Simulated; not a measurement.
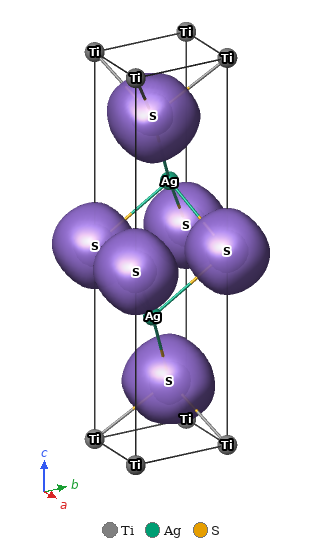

TiAg2S3. Isosurface of the ELF at 0.7 (purple), seen slightly off an axis. Only the valence region is drawn (cores and ρ < 0.01 e/Å³ removed). Sticks mark near contacts.

Space group P-3m1; a cell that goes back to a database of computed crystals (as listed there, or changed since), not necessarily the ambient phase; started from the CaSm2S3-164 prototype, which need not be the ambient phase; computed without spin polarisation.

All numbers below come from DFT, r2SCAN+rVV10, plane waves, PAW.

Core electrons are frozen (PAW), and the valence fields are smoothed inside the atomic spheres.

> Where are the electrons localised?

The surface consists of three regions wrapped around S (the valence shell of each), counted in one cell of 6 atoms. Any copies at cell faces, edges or corners count once. Along the contacts the grid gives the following. Ti–S (2.47 Å): the ELF peaks at about 0.85 in the valence shell of S, 0.8 Å from its nucleus, and is about 0.50 at the midpoint. Ag–S (2.57 Å): the ELF peaks at about 0.85 in the valence shell of S, 0.8 Å from its nucleus, and drops to about 0.15 between the two atoms.

The r2SCAN+rVV10 relaxation behind this (6 atoms in its input) took 57 s of wall time on 2 threads of AMD EPYC 7R13 (Zen 3), with a peak memory of 1 GiB. The command was `dft run input.yaml --threads 2 --pin off --max-ram 29491MiB --backend cpu --events-out ev --progress --plain --runs-dir out`. The host was shared with other jobs. The program was a development build.
